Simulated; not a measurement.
**Wannier-function calculation, with input and output: GeSi**

System: GeSi (4 atoms in the cell).
Method: DFT, PBE, plane waves, PAW, no spin polarisation.

The structure was built on a prototype by a generator. The geometry comes from this level: r2SCAN. It belongs to a series of runs on one base structure; here: plain search.

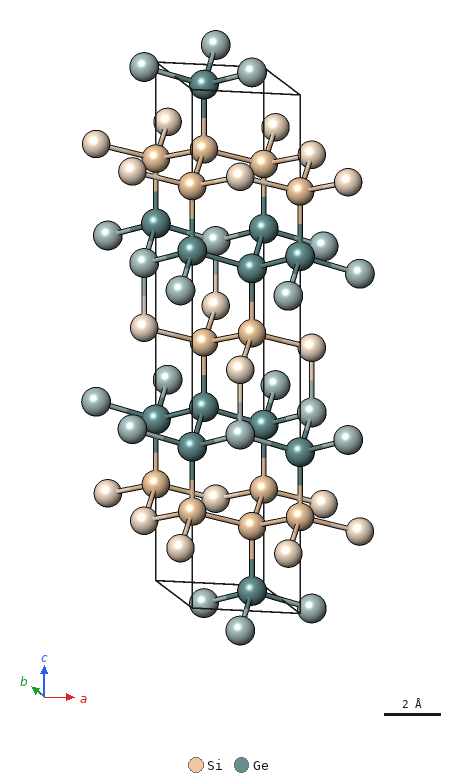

Fig. 1: The structure as given in the input (ball-and-stick view of the cell 3 times as large as that of the calculation, set on its symmetry axes, seen slightly off an axis; neighbours outside the cell are drawn fainter). An atom can appear more than once, as a periodic image. Near neighbours in the periodic cell (some may lie outside the picture): Si has 1 Ge at 2.40 Å and 3 Si at 2.39 Å; Ge has 3 Ge at 2.42 Å and 1 Si at 2.40 Å.

Summary

```tsv
quantity	value
outcome	converged
space group (tolerance 0.01 Å)	R-3m (166)
electrons treated	36
free energy	−9861.4510 eV
total spread of the Wannier functions	47.359 Å²
Fermi energy	7.553 eV
gap on the k-point mesh	0.51 eV
hardware	4 threads of Arm Neoverse V1, 24 GiB of memory available, shared host
wall time	8.7 s (CPU time 32 s)
peak memory	0.52 GiB
```

Notes

Settings chosen away from the usual ones: plain search.

The input
```yaml
crystal:
  lattice:
    - [1.9627184941, 1.1331760509, 6.4105976082]
    - [-1.9627184941, 1.1331760509, 6.4105976082]
    - [0.0, -2.2663521018, 6.4105976082]
  atoms:
    - { symbol: Si, position: [0.1861189419, 0.1861189419, 0.1861189419] }
    - { symbol: Ge, position: [0.6889769731, 0.6889769731, 0.6889769731] }
    - { symbol: Si, position: [0.8138810581, 0.8138810581, 0.8138810581] }
    - { symbol: Ge, position: [0.3110230269, 0.3110230269, 0.3110230269] }
kpoints:
  mp_grid: { grid: [6, 6, 6] }
  band_path:
    path:
      - [[0.0, 0.0, 0.0], [0.5, 0.5, 0.5], [0.8125025078114, 0.1874974921886, 0.5]]
      - [[0.5, -0.1874974921886, 0.1874974921886], [0.5, -9.324024507369e-17, 1.277824430842e-17], [0.0, 0.0, 0.0], [0.3437487460943, -0.3437487460943, -4.154434923043e-18]]
      - [[0.6562512539057, -1.15801497226e-16, 0.3437487460943], [0.5, -1.15801497226e-16, 0.5], [0.0, 0.0, 0.0]]
    npoints: 10
hamiltonian:
  xc: pbe
scf:
  occupations: { method: fixed }
  n_extra_bands: 6
output:
  forces: false
  stress: false
  eigenvalues: true
  wannier:
    kmesh: [6, 6, 6]
    projections: [{ species: Ge, l: s, shell: 4 }, { species: Ge, l: p, shell: 4 }]
    minimise: true
    write_hr: true
    conv_tol: 1.0e-08
    max_iter: 1000
    stability_check: false
```

File wannier.win
```
! dft wannier90 interface
! projections by site (counted from 0) and shell: 1 4S, 3 4S, 1 4P, 3 4P
! states of the run's bands (counted from 1): combinations of 11-28
! their least projectability: 0.4910
num_bands = 8
num_wann  = 8
num_iter  = 2000
conv_tol = 1e-8
conv_window = 5
guiding_centres = true
write_hr = true

begin unit_cell_cart
Ang
       1.9627184940895284       1.1331760509060456             6.4105976082
      -1.9627184940895284       1.1331760509060456             6.4105976082
                      0.0       -2.266352101812092             6.4105976082
end unit_cell_cart

begin atoms_frac
Si              0.1861189419             0.1861189419             0.1861189419
Ge              0.6889769731             0.6889769731             0.6889769731
Si              0.8138810581             0.8138810581             0.8138810581
Ge              0.3110230269             0.3110230269             0.3110230269
end atoms_frac

mp_grid = 6 6 6
```

Launch command:
```bash
dft run input.yaml --threads 4 --pin off --max-ram 3686MiB --backend cpu --events-out ev --progress --plain --runs-dir out
```

What the program printed
```
basis.fft_grid_basis auto: the FFT boxes are laid along the combinations [[1, 0, -1], [0, 1, -1], [0, 0, 1]] of the cell's own vectors, 3.925, 3.925 and 6.799 Å long. The dense box has 27×27×48 points. Along the cell's own vectors, as sized, it would have 48×48×48, 3.16 times as many. Of the 12 symmetry operations that the crystal satisfies within crystal.symmetry.tolerance (time reversal apart; of a slab, those that keep its plane) the dense box along the cell's own vectors carries 12, and the one as laid loses 8 of those. basis.fft_grid_basis: typed keeps the cell's own vectors: state it where this run's energies or levels are differenced outside the engine with another run's, or held beside a run that keeps those vectors.
scf.n_extra_bands = 6 over 18 filled bands (N_el = 36.0): the run solves 24 bands
Engine: dft, aarch64-unknown-linux-gnu
Pseudopotentials: kind: paw
Pseudopotential: Si, paw, valence charge 4, recommended cutoff 420 eV (normal), Si.paw
Pseudopotential: Ge, paw, valence charge 14, recommended cutoff 420 eV (normal), Ge.paw
Functional definition: PBE
  parameter kappa = 0.804
  parameter beta = 0.06672455060314922
  exchange = pbe_x(kappa = kappa, mu = beta*pi^2/3)
  correlation = pbe_c(beta = beta)
Crystal: 4 atoms, lattice volume = 85.547 Å³
Basis set: ecut = 420 eV, 1701 PW (Γ), FFT grids on a1−a3, a2−a3, a3
Bands: 24, of which v1, the nominal top of the filled ones, is band 18 counted from 1 (17 counted from 0)
Symmetry: 12 space group operations
Space group: R-3m (ITA 166), of the structure as read, at distance tolerance 4.4e-5 Å
k-points: 32 of 216
Non-local potential: Si, projectors of the file, l = 0: 2, l = 1: 2, l = 2: 2
Non-local potential: Ge, projectors of the file, l = 0: 2, l = 1: 2, l = 2: 3, l = 3: 1
PAW form: soft (Blöchl's): semilocal exchange-correlation on the pseudo side does not see the compensation charge
PAW one-centre angular grid: Si, 110 points (default); XC on 64 Gauss nodes
PAW one-centre angular grid: Ge, 590 points (default); XC on 64 Gauss nodes
Initial density: superposition of atomic densities (neutral atoms: chi_scale 0, normalization atom), corrected by the library's trained network
Initial wavefunctions: pseudopotential atomic-orbital guess
Functional: x = pbe(κ = 0.804, μ = 0.2195149727645171), c = pbe(β = 0.06672455060314922)
SCF iter   1: F=—  HF=-9861.451642 eV  |F-HF|=—  |Δ(HF+E_count)|=         —  Δρ=1.17e-3  dr2=1.04e-3  ethr=1.77e-3  ⟨swp⟩=4.1  Hψ=3079  notcnv=0  defer=121
preconditioner: auto → Resta (q_TF=auto, 2.362 Å⁻¹)  ε∞=4.3  [insulator: Δε(μ)=0.513 eV  Ē_g=8.851 eV  n_scr=22 (ndim 8)  ℏωp=16.1 eV  f_vac=0.004  ε∞_Penn≈4.3]
SCF iter   2: F=—  HF=-9861.450982 eV  |F-HF|=—  |Δ(HF+E_count)|=   6.60e-4  Δρ=7.39e-4  dr2=3.16e-4  ethr=2.90e-6  ⟨swp⟩=2.0  Hψ=1664  notcnv=0  defer=128
SCF iter   3: F=—  HF=-9861.450944 eV  |F-HF|=—  |Δ(HF+E_count)|=   3.76e-5  Δρ=3.63e-4  dr2=9.85e-5  ethr=8.77e-7  ⟨swp⟩=2.0  Hψ=1047  notcnv=0  defer=123
SCF iter   4: F=—  HF=-9861.450986 eV  |F-HF|=—  |Δ(HF+E_count)|=   4.18e-5  Δρ=1.16e-4  dr2=6.79e-6  ethr=2.74e-7  ⟨swp⟩=2.0  Hψ=999  notcnv=0  defer=101
SCF iter   5: F=—  HF=-9861.450981 eV  |F-HF|=—  |Δ(HF+E_count)|=   5.30e-6  Δρ=1.83e-5  dr2=3.85e-7  ethr=1.89e-8  ⟨swp⟩=2.0  Hψ=1303  notcnv=0  defer=111
SCF iter   6: F=-9861.450981 eV  HF=-9861.450981 eV  |F-HF|=2.14e-8  |Δ(HF+E_count)|=   5.72e-7  Δρ=6.78e-6  dr2=2.11e-8  ethr=2.78e-10  ⟨swp⟩=8.5  Hψ=3267  notcnv=0
SCF 1 converged in 6 iterations: F = -9861.450981 eV  dr2 = 2.11e-8
  greatest PAW one-centre occupation: 0.998 electrons in one spin orbital (limit 2), on the Ge atom at site 3 (counted from 0), in its partial waves of l = 2
```

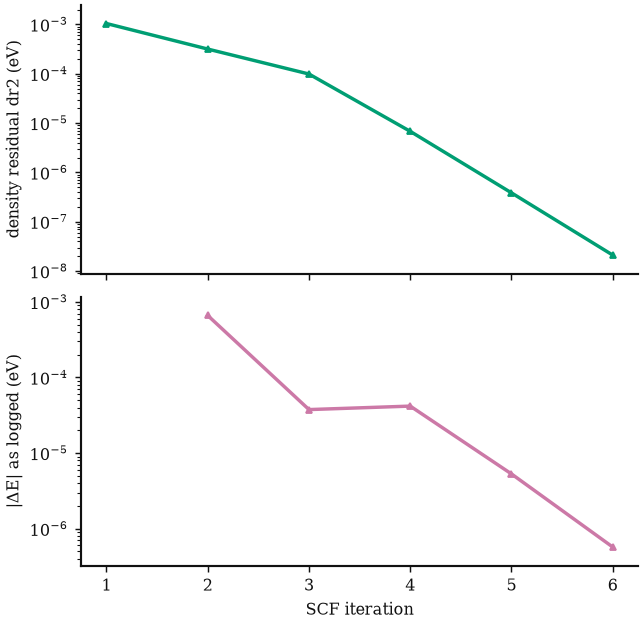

Fig. 2: Convergence of the self-consistent field: density residual dr2 and size of the energy change against the SCF iteration. The residual falls at every step.

```
NSCF: frozen V_eff on 73 k-points
NSCF: frozen V_eff on 35 k-points
the Wannier pass solved 35 of the 216 points of its mesh, and has the states at the others by symmetry: states obtained by the crystal's operations at points that were solved too leave a residual of 2.33e-13 eV (read by the count's bands and the next), within 8.33e-6 eV
NSCF: frozen V_eff on 35 k-points
the Wannier pass solved 35 of the 216 points of its mesh, and has the states at the others by symmetry: states obtained by the crystal's operations at points that were solved too leave a residual of 2.28e-13 eV (read by the count's bands and the next), within 8.33e-6 eV
NSCF: frozen V_eff on 35 k-points
the Wannier pass solved 35 of the 216 points of its mesh, and has the states at the others by symmetry: states obtained by the crystal's operations at points that were solved too leave a residual of 3.29e-13 eV (read by the count's bands and the next), within 8.33e-6 eV
SCF converged after 6 iterations
Free energy (F): -9861.450981 eV
Harris-Foulkes:  -9861.450981 eV  (|F-HF|=2.14e-8)
Internal energy: -9861.450981 eV  (E = F + TS)
E sigma→0 (E₀):  -9861.450981 eV
Fermi energy:    7.553401 eV
--- Per-component energies (eV) ---
  E_band       = -304.225603
  E_kinetic    = 303.717576
  E_local      = -6115.187136  (includes V_loc(G=0)·N_el)
  E_nonlocal   = 889.474996
  E_hartree    = 2736.302604
  E_xc         = -261.542934
  E_vxc        = -222.787326  (∫ρ·V_xc dr)
  E_paw        = -5065.897989  (= ΣΔE_a)
  E_vpaw       = -632.062575  (= ΣTr[D̂ρ^β])
  E_aug_tail   = 0.000802  (compensation charges beyond the density's cutoff)
  E_ewald      = -2348.318900
  E_smearing   = -0.000000  (= −TS)
  E_closure    = -0.000000  (closes the sum)
  Σ components = -9861.450981   (vs F -9861.450981, Δ=0.00e0)
--- Band table (eV; the first three rows and the last of 32) ---
  k-point 0: bands = ["-17.0546", "-17.0546", "-16.9734", "-16.9734", "-16.8992", "-16.8991", "-16.7796", "-16.7796", "-16.7438", "-16.7438", "-4.9716", "-2.6386", "0.1486", "6.0393", "6.0393", "7.4339", "7.5534", "7.5534", "8.0611", "9.2084", "9.8547", "9.8547", "10.1282", "11.0643"]
  k-point 1: bands = ["-17.0607", "-17.0544", "-16.9664", "-16.9557", "-16.9082", "-16.8885", "-16.7976", "-16.7921", "-16.7409", "-16.7336", "-4.6501", "-2.3705", "0.2793", "4.2691", "5.1600", "5.6536", "6.7164", "6.7338", "9.1927", "9.7307", "10.2475", "10.9818", "11.3060", "11.8132"]
  k-point 2: bands = ["-17.0672", "-17.0422", "-16.9659", "-16.9388", "-16.9226", "-16.8501", "-16.8267", "-16.8020", "-16.7529", "-16.7232", "-3.7189", "-1.7420", "0.1176", "2.5539", "3.0413", "5.1211", "5.2904", "5.7334", "8.7578", "9.5438", "11.0143", "12.1488", "12.5458", "13.3344"]
  k-point 31: bands = ["-17.0546", "-17.0546", "-16.9734", "-16.9734", "-16.8994", "-16.8989", "-16.7796", "-16.7796", "-16.7438", "-16.7438", "-4.4810", "-3.8030", "2.8801", "3.3857", "6.2854", "6.2854", "6.9480", "6.9480", "8.7552", "8.8766", "10.5593", "10.5593", "11.4498", "11.4498"]
Wannier search: line search 1 of at most 1000: gauge-dependent spread (as the search counts it) 8.4122423 Å², largest recent change 5.2e-1 Å² against conv_tol 1.0e-8 Å², 0 stops escaped
Wannier search: line search 100 of at most 1000: gauge-dependent spread (as the search counts it) 4.8722431 Å², largest recent change 7.5e-4 Å² against conv_tol 1.0e-8 Å², 0 stops escaped
Wannier search: line search 200 of at most 1000: gauge-dependent spread (as the search counts it) 4.8651708 Å², largest recent change 1.1e-5 Å² against conv_tol 1.0e-8 Å², 0 stops escaped
Wannier search: line search 300 of at most 1000: gauge-dependent spread (as the search counts it) 4.8647124 Å², largest recent change 1.7e-6 Å² against conv_tol 1.0e-8 Å², 0 stops escaped
Wannier search: line search 400 of at most 1000: gauge-dependent spread (as the search counts it) 4.8646753 Å², largest recent change 1.6e-7 Å² against conv_tol 1.0e-8 Å², 0 stops escaped
WARN: [file] a band of the set crosses the run's gap, since the projections lie in filled bands at some points and in empty ones at others. For the bands on one side, type output.wannier.disentanglement.window
```

File wannier.spreads.toml
```
omega_i_ang2 = 42.49456579133005
omega_d_ang2 = 0.11287338800837236
omega_od_ang2 = 4.7517991388486
omega_total_ang2 = 47.35923831818702
least_projectability = 0.4910464929576518
b_vectors_match_mmn = true
n_iter = 476
converged = true

[[wannier]]
r = [0.0000026546168408029123, 0.3579108928455498, 5.126552527585325]
spread = 4.122859061013816

[[wannier]]
r = [0.0000004299736269119756, -0.35791089290560263, 14.105240296975468]
spread = 4.122859061147068

[[wannier]]
r = [0.0000001738690684428732, -0.13690679708151499, 12.815833490450443]
spread = 5.095760059916358

[[wannier]]
r = [0.0000011185545586707615, 0.13690679712164916, 6.415959334121717]
spread = 5.095760060079975

[[wannier]]
r = [-0.0000000010768850029199063, 0.624446444607801, 13.595524104162434]
spread = 6.390116726510001

[[wannier]]
r = [-0.00000000413181019634934, -0.6244464445940823, 5.636268720502211]
spread = 6.390116726587323

[[wannier]]
r = [-0.000004058871954847078, 0.11144227938203903, 5.746433076042111]
spread = 8.070883311431174

[[wannier]]
r = [-0.0000006577903490852985, -0.11144227938041108, 13.485359748556993]
spread = 8.070883311503053
```

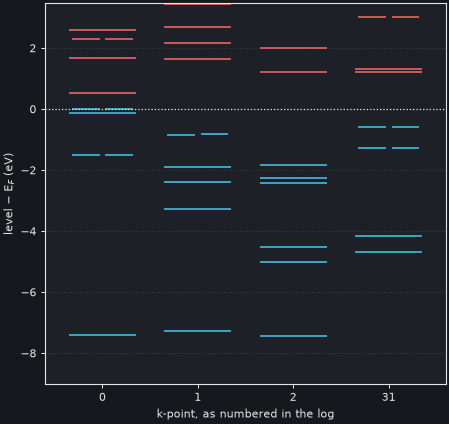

Fig. 3: Kohn–Sham levels near the Fermi level (dotted) at the few k-points that the log prints; levels within 0.02 eV of each other stand side by side. Among these points the highest filled and lowest empty levels are 0.51 eV apart, which is the gap on the mesh.
